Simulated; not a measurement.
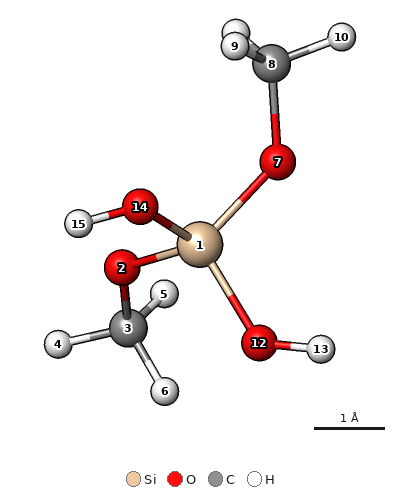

The input geometry (ball-and-stick view, seen at an oblique angle; atoms are numbered from 1 in the order of the input). Bond lengths as drawn: C–H 1.08 to 1.09 Å, C–O 1.43 Å, H–O 0.95 Å and O–Si 1.67 Å.

**Run report: C2H8O4Si, molecular dynamics (part 1 of 2)**

System: C2H8O4Si.
Method: RKS BHLYP-D4/6-31G.

It belongs to a series of runs on one base structure; here: dynamics from the start. Figures and captions count atoms from 1; the log counts them from 0 in places.

**What the program printed**
```
Engine: dft, aarch64-unknown-linux-gnu
Functional definition: BHLYP
  parameter a = 0.5
  exchange = (1 - a)*b88_x + a*exact_x
  correlation = lyp_c
1072 factors; integrals over basis functions are off by at most 1.5e-4 eV
mean field evaluation 1: about -18253.9740 eV, gradient 7.1e1 eV
mean field evaluation 2: about -18253.7932 eV, gradient 7.3e1 eV
mean field evaluation 4: about -18262.9744 eV, gradient 1.5e0 eV
mean field evaluation 8: about -18263.1572 eV, gradient 2.7e-2 eV
mean field -18263.15717675 eV, -671.1586470330 hartree, gradient 5.7e-5 eV, S^2 0.000000; 0 other end points of the search recorded, 0 dependent functions left out
the calculation of the forces begins
reference -18263.15734279 eV, -671.1586531348 hartree; 33, 33 occupied and 50, 50 virtual orbitals, 1072 factors
md step     0: t =     0.00 fs  T =   373.3 K  F+E_penalty+E_count = -18263.53933213 eV  E_kin = 0.723856 eV  (25 SCF iters)
these checks for a lower state are left out or cut short: starts, cluster_reference, orbital_swaps, neighbouring_geometries, increment
1072 factors; integrals over basis functions are off by at most 1.5e-4 eV
mean field evaluation 16: about -18262.8268 eV, gradient 3.2e0 eV
mean field -18263.04466181 eV, -671.1545121851 hartree, gradient 2.1e-5 eV, S^2 0.000000; 0 other end points of the search recorded, 0 dependent functions left out
the calculation of the forces begins
reference -18263.04482742 eV, -671.1545182712 hartree; 33, 33 occupied and 50, 50 virtual orbitals, 1072 factors
md step     1: t =     1.00 fs  T =   320.9 K  F+E_penalty+E_count = -18263.42696943 eV  E_kin = 0.622289 eV  (30 SCF iters, 3 dispersion substeps)
[... from here on the SCF iterations and repeated set-up lines of each step are left out, up to the last step ...]
md step     2: t =     2.00 fs  T =   231.1 K  F+E_penalty+E_count = -18263.22859693 eV  E_kin = 0.448130 eV  (31 SCF iters, 3 dispersion substeps)
md step     3: t =     3.00 fs  T =   213.7 K  F+E_penalty+E_count = -18263.18186950 eV  E_kin = 0.414254 eV  (31 SCF iters, 3 dispersion substeps)
md step     4: t =     4.00 fs  T =   240.9 K  F+E_penalty+E_count = -18263.24484341 eV  E_kin = 0.467067 eV  (32 SCF iters, 3 dispersion substeps)
md step     5: t =     5.00 fs  T =   234.5 K  F+E_penalty+E_count = -18263.22145560 eV  E_kin = 0.454763 eV  (32 SCF iters, 3 dispersion substeps)
md step     6: t =     6.00 fs  T =   177.9 K  F+E_penalty+E_count = -18263.09807846 eV  E_kin = 0.344881 eV  (32 SCF iters, 3 dispersion substeps)
md step     7: t =     7.00 fs  T =   130.0 K  F+E_penalty+E_count = -18263.00508946 eV  E_kin = 0.252152 eV  (32 SCF iters, 3 dispersion substeps)
md step     8: t =     8.00 fs  T =   144.9 K  F+E_penalty+E_count = -18263.04223102 eV  E_kin = 0.280978 eV  (32 SCF iters, 3 dispersion substeps)
md step     9: t =     9.00 fs  T =   225.6 K  F+E_penalty+E_count = -18263.20065453 eV  E_kin = 0.437373 eV  (31 SCF iters, 3 dispersion substeps)
md step    10: t =    10.00 fs  T =   297.0 K  F+E_penalty+E_count = -18263.34979607 eV  E_kin = 0.575913 eV  (32 SCF iters, 3 dispersion substeps)
md step    11: t =    11.00 fs  T =   297.8 K  F+E_penalty+E_count = -18263.34925539 eV  E_kin = 0.577353 eV  (31 SCF iters, 3 dispersion substeps)
md step    12: t =    12.00 fs  T =   250.4 K  F+E_penalty+E_count = -18263.22922533 eV  E_kin = 0.485464 eV  (31 SCF iters, 3 dispersion substeps)
md step    13: t =    13.00 fs  T =   225.7 K  F+E_penalty+E_count = -18263.18243359 eV  E_kin = 0.437560 eV  (31 SCF iters, 3 dispersion substeps)
md step    14: t =    14.00 fs  T =   253.3 K  F+E_penalty+E_count = -18263.25501798 eV  E_kin = 0.491186 eV  (31 SCF iters, 3 dispersion substeps)
md step    15: t =    15.00 fs  T =   268.3 K  F+E_penalty+E_count = -18263.28415746 eV  E_kin = 0.520218 eV  (31 SCF iters, 3 dispersion substeps)
md step    16: t =    16.00 fs  T =   222.9 K  F+E_penalty+E_count = -18263.18991601 eV  E_kin = 0.432142 eV  (28 SCF iters, 3 dispersion substeps)
md step    17: t =    17.00 fs  T =   164.6 K  F+E_penalty+E_count = -18263.07161909 eV  E_kin = 0.319123 eV  (31 SCF iters, 3 dispersion substeps)
md step    18: t =    18.00 fs  T =   164.2 K  F+E_penalty+E_count = -18263.06197458 eV  E_kin = 0.318357 eV  (31 SCF iters, 3 dispersion substeps)
md step    19: t =    19.00 fs  T =   222.0 K  F+E_penalty+E_count = -18263.17991439 eV  E_kin = 0.430379 eV  (31 SCF iters, 3 dispersion substeps)
md step    20: t =    20.00 fs  T =   285.5 K  F+E_penalty+E_count = -18263.30849016 eV  E_kin = 0.553570 eV  (31 SCF iters, 3 dispersion substeps)
md step    21: t =    21.00 fs  T =   284.7 K  F+E_penalty+E_count = -18263.30417383 eV  E_kin = 0.551920 eV  (30 SCF iters, 3 dispersion substeps)
md step    22: t =    22.00 fs  T =   219.9 K  F+E_penalty+E_count = -18263.17335080 eV  E_kin = 0.426282 eV  (31 SCF iters, 3 dispersion substeps)
md step    23: t =    23.00 fs  T =   191.6 K  F+E_penalty+E_count = -18263.11293206 eV  E_kin = 0.371474 eV  (31 SCF iters, 3 dispersion substeps)
md step    24: t =    24.00 fs  T =   238.9 K  F+E_penalty+E_count = -18263.20908628 eV  E_kin = 0.463130 eV  (31 SCF iters, 3 dispersion substeps)
md step    25: t =    25.00 fs  T =   275.2 K  F+E_penalty+E_count = -18263.29114069 eV  E_kin = 0.533590 eV  (31 SCF iters, 3 dispersion substeps)
md step    26: t =    26.00 fs  T =   254.2 K  F+E_penalty+E_count = -18263.24540818 eV  E_kin = 0.492853 eV  (31 SCF iters, 3 dispersion substeps)
md step    27: t =    27.00 fs  T =   213.2 K  F+E_penalty+E_count = -18263.15332096 eV  E_kin = 0.413371 eV  (31 SCF iters, 3 dispersion substeps)
md step    28: t =    28.00 fs  T =   206.6 K  F+E_penalty+E_count = -18263.13584708 eV  E_kin = 0.400522 eV  (32 SCF iters, 3 dispersion substeps)
md step    29: t =    29.00 fs  T =   256.6 K  F+E_penalty+E_count = -18263.23114076 eV  E_kin = 0.497612 eV  (31 SCF iters, 3 dispersion substeps)
md step    30: t =    30.00 fs  T =   308.9 K  F+E_penalty+E_count = -18263.35331677 eV  E_kin = 0.599006 eV  (31 SCF iters, 3 dispersion substeps)
md step    31: t =    31.00 fs  T =   311.3 K  F+E_penalty+E_count = -18263.35800118 eV  E_kin = 0.603588 eV  (31 SCF iters, 3 dispersion substeps)
md step    32: t =    32.00 fs  T =   235.2 K  F+E_penalty+E_count = -18263.19852887 eV  E_kin = 0.456026 eV  (31 SCF iters, 3 dispersion substeps)
md step    33: t =    33.00 fs  T =   164.5 K  F+E_penalty+E_count = -18263.05320880 eV  E_kin = 0.318883 eV  (32 SCF iters, 3 dispersion substeps)
md step    34: t =    34.00 fs  T =   173.2 K  F+E_penalty+E_count = -18263.08603922 eV  E_kin = 0.335757 eV  (31 SCF iters, 3 dispersion substeps)
md step    35: t =    35.00 fs  T =   203.7 K  F+E_penalty+E_count = -18263.15422685 eV  E_kin = 0.394926 eV  (27 SCF iters, 3 dispersion substeps)
md step    36: t =    36.00 fs  T =   182.2 K  F+E_penalty+E_count = -18263.09102718 eV  E_kin = 0.353343 eV  (31 SCF iters, 3 dispersion substeps)
md step    37: t =    37.00 fs  T =   126.7 K  F+E_penalty+E_count = -18262.96906296 eV  E_kin = 0.245694 eV  (31 SCF iters, 3 dispersion substeps)
md step    38: t =    38.00 fs  T =   126.6 K  F+E_penalty+E_count = -18262.95757840 eV  E_kin = 0.245532 eV  (31 SCF iters, 3 dispersion substeps)
md step    39: t =    39.00 fs  T =   194.9 K  F+E_penalty+E_count = -18263.09916768 eV  E_kin = 0.377955 eV  (31 SCF iters, 3 dispersion substeps)
md step    40: t =    40.00 fs  T =   291.4 K  F+E_penalty+E_count = -18263.29062015 eV  E_kin = 0.564978 eV  (32 SCF iters, 3 dispersion substeps)
md step    41: t =    41.00 fs  T =   332.8 K  F+E_penalty+E_count = -18263.37524999 eV  E_kin = 0.645251 eV  (31 SCF iters, 3 dispersion substeps)
md step    42: t =    42.00 fs  T =   296.3 K  F+E_penalty+E_count = -18263.28993253 eV  E_kin = 0.574517 eV  (31 SCF iters, 3 dispersion substeps)
md step    43: t =    43.00 fs  T =   252.1 K  F+E_penalty+E_count = -18263.17958721 eV  E_kin = 0.488784 eV  (31 SCF iters, 3 dispersion substeps)
md step    44: t =    44.00 fs  T =   261.9 K  F+E_penalty+E_count = -18263.21381125 eV  E_kin = 0.507783 eV  (31 SCF iters, 3 dispersion substeps)
md step    45: t =    45.00 fs  T =   290.8 K  F+E_penalty+E_count = -18263.28469141 eV  E_kin = 0.563911 eV  (31 SCF iters, 3 dispersion substeps)
md step    46: t =    46.00 fs  T =   251.2 K  F+E_penalty+E_count = -18263.21797965 eV  E_kin = 0.487061 eV  (31 SCF iters, 3 dispersion substeps)
md step    47: t =    47.00 fs  T =   174.3 K  F+E_penalty+E_count = -18263.05803785 eV  E_kin = 0.337875 eV  (32 SCF iters, 3 dispersion substeps)
md step    48: t =    48.00 fs  T =   127.4 K  F+E_penalty+E_count = -18262.95601470 eV  E_kin = 0.247054 eV  (31 SCF iters, 3 dispersion substeps)
md step    49: t =    49.00 fs  T =   154.7 K  F+E_penalty+E_count = -18263.00274175 eV  E_kin = 0.299864 eV  (31 SCF iters, 3 dispersion substeps)
md step    50: t =    50.00 fs  T =   222.5 K  F+E_penalty+E_count = -18263.15469151 eV  E_kin = 0.431501 eV  (31 SCF iters, 3 dispersion substeps)
md step    51: t =    51.00 fs  T =   286.1 K  F+E_penalty+E_count = -18263.28279340 eV  E_kin = 0.554651 eV  (31 SCF iters, 3 dispersion substeps)
md step    52: t =    52.00 fs  T =   290.8 K  F+E_penalty+E_count = -18263.27972134 eV  E_kin = 0.563811 eV  (32 SCF iters, 3 dispersion substeps)
md step    53: t =    53.00 fs  T =   251.1 K  F+E_penalty+E_count = -18263.18385761 eV  E_kin = 0.486911 eV  (27 SCF iters, 3 dispersion substeps)
md step    54: t =    54.00 fs  T =   251.2 K  F+E_penalty+E_count = -18263.17955759 eV  E_kin = 0.487104 eV  (31 SCF iters, 3 dispersion substeps)
md step    55: t =    55.00 fs  T =   293.5 K  F+E_penalty+E_count = -18263.27943596 eV  E_kin = 0.568975 eV  (31 SCF iters, 3 dispersion substeps)
md step    56: t =    56.00 fs  T =   300.3 K  F+E_penalty+E_count = -18263.29353888 eV  E_kin = 0.582183 eV  (31 SCF iters, 3 dispersion substeps)
md step    57: t =    57.00 fs  T =   231.7 K  F+E_penalty+E_count = -18263.16201528 eV  E_kin = 0.449153 eV  (31 SCF iters, 3 dispersion substeps)
md step    58: t =    58.00 fs  T =   160.5 K  F+E_penalty+E_count = -18263.02100330 eV  E_kin = 0.311105 eV  (31 SCF iters, 3 dispersion substeps)
md step    59: t =    59.00 fs  T =   155.7 K  F+E_penalty+E_count = -18263.00702510 eV  E_kin = 0.301835 eV  (31 SCF iters, 3 dispersion substeps)
md step    60: t =    60.00 fs  T =   199.2 K  F+E_penalty+E_count = -18263.11249543 eV  E_kin = 0.386163 eV  (31 SCF iters, 3 dispersion substeps)
md step    61: t =    61.00 fs  T =   246.5 K  F+E_penalty+E_count = -18263.22052091 eV  E_kin = 0.477843 eV  (31 SCF iters, 3 dispersion substeps)
md step    62: t =    62.00 fs  T =   253.4 K  F+E_penalty+E_count = -18263.21657102 eV  E_kin = 0.491389 eV  (31 SCF iters, 3 dispersion substeps)
md step    63: t =    63.00 fs  T =   209.2 K  F+E_penalty+E_count = -18263.11478530 eV  E_kin = 0.405646 eV  (31 SCF iters, 3 dispersion substeps)
md step    64: t =    64.00 fs  T =   193.3 K  F+E_penalty+E_count = -18263.07611156 eV  E_kin = 0.374790 eV  (31 SCF iters, 3 dispersion substeps)
md step    65: t =    65.00 fs  T =   231.2 K  F+E_penalty+E_count = -18263.16541634 eV  E_kin = 0.448249 eV  (31 SCF iters, 3 dispersion substeps)
md step    66: t =    66.00 fs  T =   264.5 K  F+E_penalty+E_count = -18263.23882010 eV  E_kin = 0.512895 eV  (31 SCF iters, 3 dispersion substeps)
md step    67: t =    67.00 fs  T =   244.4 K  F+E_penalty+E_count = -18263.19622688 eV  E_kin = 0.473937 eV  (31 SCF iters, 3 dispersion substeps)
md step    68: t =    68.00 fs  T =   203.1 K  F+E_penalty+E_count = -18263.10589536 eV  E_kin = 0.393796 eV  (31 SCF iters, 3 dispersion substeps)
md step    69: t =    69.00 fs  T =   192.5 K  F+E_penalty+E_count = -18263.08067433 eV  E_kin = 0.373237 eV  (31 SCF iters, 3 dispersion substeps)
md step    70: t =    70.00 fs  T =   238.3 K  F+E_penalty+E_count = -18263.16752049 eV  E_kin = 0.462129 eV  (31 SCF iters, 3 dispersion substeps)
md step    71: t =    71.00 fs  T =   302.4 K  F+E_penalty+E_count = -18263.29413428 eV  E_kin = 0.586412 eV  (27 SCF iters, 3 dispersion substeps)
md step    72: t =    72.00 fs  T =   316.4 K  F+E_penalty+E_count = -18263.33362801 eV  E_kin = 0.613390 eV  (31 SCF iters, 3 dispersion substeps)
md step    73: t =    73.00 fs  T =   280.6 K  F+E_penalty+E_count = -18263.24992199 eV  E_kin = 0.544118 eV  (31 SCF iters, 3 dispersion substeps)
md step    74: t =    74.00 fs  T =   234.7 K  F+E_penalty+E_count = -18263.16002976 eV  E_kin = 0.455015 eV  (31 SCF iters, 3 dispersion substeps)
md step    75: t =    75.00 fs  T =   239.4 K  F+E_penalty+E_count = -18263.17264564 eV  E_kin = 0.464233 eV  (31 SCF iters, 3 dispersion substeps)
md step    76: t =    76.00 fs  T =   249.9 K  F+E_penalty+E_count = -18263.20895691 eV  E_kin = 0.484501 eV  (31 SCF iters, 3 dispersion substeps)
md step    77: t =    77.00 fs  T =   223.1 K  F+E_penalty+E_count = -18263.15986573 eV  E_kin = 0.432508 eV  (31 SCF iters, 3 dispersion substeps)
md step    78: t =    78.00 fs  T =   173.7 K  F+E_penalty+E_count = -18263.06657919 eV  E_kin = 0.336709 eV  (31 SCF iters, 3 dispersion substeps)
md step    79: t =    79.00 fs  T =   165.5 K  F+E_penalty+E_count = -18263.04404498 eV  E_kin = 0.320935 eV  (32 SCF iters, 3 dispersion substeps)
md step    80: t =    80.00 fs  T =   208.9 K  F+E_penalty+E_count = -18263.13560186 eV  E_kin = 0.405004 eV  (31 SCF iters, 3 dispersion substeps)
md step    81: t =    81.00 fs  T =   277.5 K  F+E_penalty+E_count = -18263.27485882 eV  E_kin = 0.538021 eV  (31 SCF iters, 3 dispersion substeps)
md step    82: t =    82.00 fs  T =   326.3 K  F+E_penalty+E_count = -18263.35194111 eV  E_kin = 0.632731 eV  (30 SCF iters, 3 dispersion substeps)
md step    83: t =    83.00 fs  T =   318.6 K  F+E_penalty+E_count = -18263.31964231 eV  E_kin = 0.617696 eV  (30 SCF iters, 3 dispersion substeps)
md step    84: t =    84.00 fs  T =   287.7 K  F+E_penalty+E_count = -18263.24628922 eV  E_kin = 0.557795 eV  (31 SCF iters, 3 dispersion substeps)
md step    85: t =    85.00 fs  T =   280.5 K  F+E_penalty+E_count = -18263.22401167 eV  E_kin = 0.543863 eV  (32 SCF iters, 3 dispersion substeps)
md step    86: t =    86.00 fs  T =   279.6 K  F+E_penalty+E_count = -18263.22845540 eV  E_kin = 0.542099 eV  (32 SCF iters, 3 dispersion substeps)
md step    87: t =    87.00 fs  T =   249.7 K  F+E_penalty+E_count = -18263.17277085 eV  E_kin = 0.484165 eV  (32 SCF iters, 3 dispersion substeps)
md step    88: t =    88.00 fs  T =   186.4 K  F+E_penalty+E_count = -18263.05312515 eV  E_kin = 0.361373 eV  (32 SCF iters, 3 dispersion substeps)
md step    89: t =    89.00 fs  T =   141.4 K  F+E_penalty+E_count = -18262.96556974 eV  E_kin = 0.274188 eV  (29 SCF iters, 3 dispersion substeps)
md step    90: t =    90.00 fs  T =   156.7 K  F+E_penalty+E_count = -18262.99072077 eV  E_kin = 0.303897 eV  (32 SCF iters, 3 dispersion substeps)
md step    91: t =    91.00 fs  T =   213.6 K  F+E_penalty+E_count = -18263.10152692 eV  E_kin = 0.414158 eV  (32 SCF iters, 3 dispersion substeps)
md step    92: t =    92.00 fs  T =   265.3 K  F+E_penalty+E_count = -18263.19777532 eV  E_kin = 0.514422 eV  (32 SCF iters, 3 dispersion substeps)
md step    93: t =    93.00 fs  T =   269.9 K  F+E_penalty+E_count = -18263.20709925 eV  E_kin = 0.523404 eV  (32 SCF iters, 3 dispersion substeps)
md step    94: t =    94.00 fs  T =   251.3 K  F+E_penalty+E_count = -18263.17563570 eV  E_kin = 0.487227 eV  (32 SCF iters, 3 dispersion substeps)
md step    95: t =    95.00 fs  T =   272.9 K  F+E_penalty+E_count = -18263.20792914 eV  E_kin = 0.529082 eV  (32 SCF iters, 3 dispersion substeps)
md step    96: t =    96.00 fs  T =   308.2 K  F+E_penalty+E_count = -18263.27938646 eV  E_kin = 0.597654 eV  (32 SCF iters, 3 dispersion substeps)
md step    97: t =    97.00 fs  T =   302.7 K  F+E_penalty+E_count = -18263.27183192 eV  E_kin = 0.586875 eV  (32 SCF iters, 3 dispersion substeps)
md step    98: t =    98.00 fs  T =   254.6 K  F+E_penalty+E_count = -18263.16183036 eV  E_kin = 0.493561 eV  (31 SCF iters, 3 dispersion substeps)
md step    99: t =    99.00 fs  T =   199.2 K  F+E_penalty+E_count = -18263.04843468 eV  E_kin = 0.386149 eV  (31 SCF iters, 3 dispersion substeps)
md step   100: t =   100.00 fs  T =   187.7 K  F+E_penalty+E_count = -18263.03632414 eV  E_kin = 0.363946 eV  (32 SCF iters, 3 dispersion substeps)
md step   101: t =   101.00 fs  T =   221.4 K  F+E_penalty+E_count = -18263.11741723 eV  E_kin = 0.429227 eV  (32 SCF iters, 3 dispersion substeps)
md step   102: t =   102.00 fs  T =   259.6 K  F+E_penalty+E_count = -18263.18765338 eV  E_kin = 0.503315 eV  (31 SCF iters, 3 dispersion substeps)
md step   103: t =   103.00 fs  T =   257.6 K  F+E_penalty+E_count = -18263.17369093 eV  E_kin = 0.499530 eV  (32 SCF iters, 3 dispersion substeps)
md step   104: t =   104.00 fs  T =   230.5 K  F+E_penalty+E_count = -18263.11870426 eV  E_kin = 0.446902 eV  (31 SCF iters, 3 dispersion substeps)
md step   105: t =   105.00 fs  T =   242.1 K  F+E_penalty+E_count = -18263.12330845 eV  E_kin = 0.469383 eV  (31 SCF iters, 3 dispersion substeps)
md step   106: t =   106.00 fs  T =   268.0 K  F+E_penalty+E_count = -18263.18547888 eV  E_kin = 0.519636 eV  (31 SCF iters, 3 dispersion substeps)
md step   107: t =   107.00 fs  T =   281.4 K  F+E_penalty+E_count = -18263.21118628 eV  E_kin = 0.545591 eV  (32 SCF iters, 3 dispersion substeps)
md step   108: t =   108.00 fs  T =   248.1 K  F+E_penalty+E_count = -18263.15406790 eV  E_kin = 0.480984 eV  (28 SCF iters, 3 dispersion substeps)
md step   109: t =   109.00 fs  T =   206.6 K  F+E_penalty+E_count = -18263.06932756 eV  E_kin = 0.400505 eV  (31 SCF iters, 3 dispersion substeps)
md step   110: t =   110.00 fs  T =   201.5 K  F+E_penalty+E_count = -18263.04983275 eV  E_kin = 0.390723 eV  (31 SCF iters, 3 dispersion substeps)
md step   111: t =   111.00 fs  T =   241.4 K  F+E_penalty+E_count = -18263.13099472 eV  E_kin = 0.468044 eV  (31 SCF iters, 3 dispersion substeps)
md step   112: t =   112.00 fs  T =   295.0 K  F+E_penalty+E_count = -18263.24493701 eV  E_kin = 0.572000 eV  (31 SCF iters, 3 dispersion substeps)
md step   113: t =   113.00 fs  T =   317.4 K  F+E_penalty+E_count = -18263.28696382 eV  E_kin = 0.615481 eV  (31 SCF iters, 3 dispersion substeps)
md step   114: t =   114.00 fs  T =   297.4 K  F+E_penalty+E_count = -18263.23188075 eV  E_kin = 0.576719 eV  (32 SCF iters, 3 dispersion substeps)
md step   115: t =   115.00 fs  T =   266.3 K  F+E_penalty+E_count = -18263.17347634 eV  E_kin = 0.516287 eV  (32 SCF iters, 3 dispersion substeps)
md step   116: t =   116.00 fs  T =   272.5 K  F+E_penalty+E_count = -18263.18467113 eV  E_kin = 0.528384 eV  (33 SCF iters, 3 dispersion substeps)
md step   117: t =   117.00 fs  T =   277.7 K  F+E_penalty+E_count = -18263.19162583 eV  E_kin = 0.538380 eV  (32 SCF iters, 3 dispersion substeps)
md step   118: t =   118.00 fs  T =   232.0 K  F+E_penalty+E_count = -18263.09683765 eV  E_kin = 0.449776 eV  (32 SCF iters, 3 dispersion substeps)
md step   119: t =   119.00 fs  T =   157.5 K  F+E_penalty+E_count = -18262.94894771 eV  E_kin = 0.305422 eV  (32 SCF iters, 3 dispersion substeps)
md step   120: t =   120.00 fs  T =   122.6 K  F+E_penalty+E_count = -18262.88142244 eV  E_kin = 0.237633 eV  (32 SCF iters, 3 dispersion substeps)
md step   121: t =   121.00 fs  T =   158.5 K  F+E_penalty+E_count = -18262.95063853 eV  E_kin = 0.307280 eV  (32 SCF iters, 3 dispersion substeps)
md step   122: t =   122.00 fs  T =   222.5 K  F+E_penalty+E_count = -18263.07785184 eV  E_kin = 0.431445 eV  (32 SCF iters, 3 dispersion substeps)
md step   123: t =   123.00 fs  T =   256.1 K  F+E_penalty+E_count = -18263.15188823 eV  E_kin = 0.496511 eV  (32 SCF iters, 3 dispersion substeps)
md step   124: t =   124.00 fs  T =   264.2 K  F+E_penalty+E_count = -18263.16035168 eV  E_kin = 0.512353 eV  (32 SCF iters, 3 dispersion substeps)
md step   125: t =   125.00 fs  T =   277.5 K  F+E_penalty+E_count = -18263.18201783 eV  E_kin = 0.538083 eV  (31 SCF iters, 3 dispersion substeps)
md step   126: t =   126.00 fs  T =   308.9 K  F+E_penalty+E_count = -18263.25950993 eV  E_kin = 0.598992 eV  (27 SCF iters, 3 dispersion substeps)
md step   127: t =   127.00 fs  T =   337.9 K  F+E_penalty+E_count = -18263.32757239 eV  E_kin = 0.655176 eV  (32 SCF iters, 3 dispersion substeps)
md step   128: t =   128.00 fs  T =   317.3 K  F+E_penalty+E_count = -18263.29289449 eV  E_kin = 0.615164 eV  (31 SCF iters, 3 dispersion substeps)
```

Run time: the BHLYP-D4/6-31G dynamics run behind this (15 atoms in its input) took 13 min (wall time) on one thread of Arm Neoverse V2, with a peak memory of 0.2 GiB. The command was `dft run input.yaml --threads 1 --pin off --max-ram 2048MiB --backend cpu --events-out ev --progress --plain --runs-dir out`. The host was shared, and the program was a development build.
